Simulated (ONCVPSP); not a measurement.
**Run report: Sm, pseudopotential generation**

Samarium (Sm, Z = 62), core [Kr] 4d10, reference valence 4f6 5s2 5p6 6s1.5 (an ion of charge +0.5), valence charge 16. Level asked for: ONCV potential, BLYP, scalar-relativistic, made with ONCVPSP 4.0.1.

What the run reported:

```
quantity                      value
 outcome        ended with an error
hardware  1 CPU thread, shared host
```

What went wrong:

The generator stopped with the message “ERROR pspot: first pseudo wave function has node, program will stop”. In words: the optimised pseudo-wave of the first projector has a node, so the radial equation cannot be inverted for a potential. It was at work on the s channel when it stopped.

The input:
```
# ATOM AND REFERENCE CONFIGURATION
# atsym  z   nc   nv     iexc    psfile
  Sm 62.00    9    4  -106131      upf
#
#   n    l    f
    1    0    2.00
    2    0    2.00
    2    1    6.00
    3    0    2.00
    3    1    6.00
    3    2   10.00
    4    0    2.00
    4    1    6.00
    4    2   10.00
    4    3    6.00
    5    0    2.00
    5    1    6.00
    6    0    1.50
#
# PSEUDOPOTENTIAL AND OPTIMIZATION
# lmax
    3
#
#   l,   rc,      ep,       ncon, nbas, qcut
    0    1.80    0.00    3    7    8.30
    1    2.80    0.00    4    7    5.10
    2    3.00    0.10    3    7    3.30
    3    1.30    0.00    4    8   10.80
#
# LOCAL POTENTIAL
# lloc, lpopt,  rc(5),   dvloc0
    4    5    1.15    0.00
#
# VANDERBILT-KLEINMAN-BYLANDER PROJECTORs
# l, nproj, debl
    0    3    2.10
    1    1    3.20
    2    2    1.30
    3    3    3.00
#
# MODEL CORE CHARGE
# icmod, fcfact, rcfact
    3    1.75    1.05
#
# LOG DERIVATIVE ANALYSIS
# epsh1, epsh2, depsh
   -3.00    5.00    0.02
#
# OUTPUT GRID
# rlmax, drl
    6.00    0.01
#
# TEST CONFIGURATIONS
# ncnf
    4
# nvcnf
#   n    l    f
    4
    4    3    6.00
    5    0    2.00
    5    1    6.00
    6    0    2.00
#
    4
    4    3    6.00
    5    0    2.00
    5    1    6.00
    6    0    1.00
#
    4
    4    3    6.00
    5    0    2.00
    5    1    6.00
    6    0    0.00
#
    5
    4    3    6.00
    5    0    2.00
    5    1    6.00
    6    0    1.00
    5    2    1.00
#
```

Launched with:
```bash
oncvpsp.x < Sm.dat > Sm.out
```

Output (extracts):
```
ONCVPSP  (Optimized Norm-Conservinng Vanderbilt PSeudopotential)
scalar-relativistic version 4.0.1

#   n    l    f        energy (Ha)
    1    0    2.00    -1.7157810E+03
    2    0    2.00    -2.8045930E+02
    2    1    6.00    -2.5019161E+02
    3    0    2.00    -6.1515593E+01
    3    1    6.00    -5.2056084E+01
    3    2   10.00    -3.9250591E+01
    4    0    2.00    -1.2296348E+01
    4    1    6.00    -9.1881619E+00
    4    2   10.00    -4.8297476E+00
    4    3    6.00    -1.8978808E-01
    5    0    2.00    -1.6898308E+00
    5    1    6.00    -9.5269726E-01
    6    0    1.50    -2.1537210E-01

Reference configufation results
  iterations    45
  all-electron total energy (Ha)   -1.04279218D+04

Begin loop to  construct optimized pseudo wave functions
and semi-local pseudopoentials for all angular momenta

   Wellstate for l =  0  n =  7
     eigenvalue =   1.8846
     asymptotic potential =   2.3846
     half-point radius =  3.2575

Calculating optimized projector #   1

 for l=   0

    Fraction of norm inside rc  0.813069
    Optimizing pswf for qcut=   8.30 a_B^-1,  ecut=  34.42 Ha
    Residual kinetic energy error=  4.11D-08 Ha
 ERROR pspot:  first pseudo wave function has node,          program will stop
 ERROR pspot: try changing psp parameters for this l
```

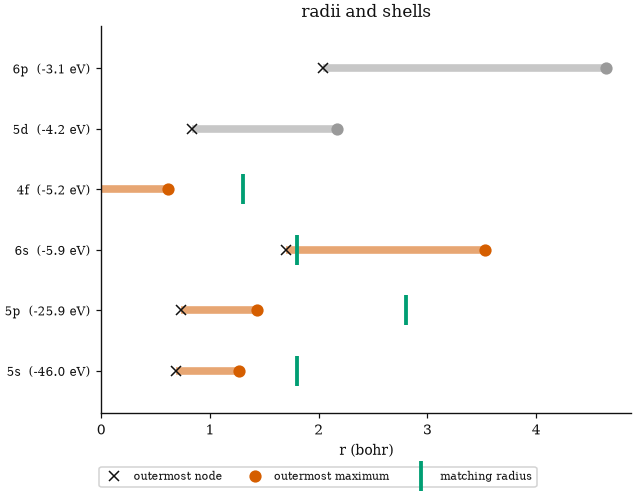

Outer shells of the all-electron reference atom: each bar runs from the outermost node (or the nucleus) to the outermost maximum of u(r); the tick is the radius chosen for the pseudo-wave. Shells without a tick have no pseudo-wave of their own. Levels, nodes and maxima are from ld1.x, scalar-relativistic.

- Radii against the shells: 5s: 1.80 bohr, outside the maximum; 5p: 2.80 bohr, outside the maximum; 6s: 1.80 bohr, between node and maximum; 4f: 1.30 bohr, outside the maximum.

The ONCVPSP run behind this lasted 0.35 s of wall time on one thread (processor not recorded).
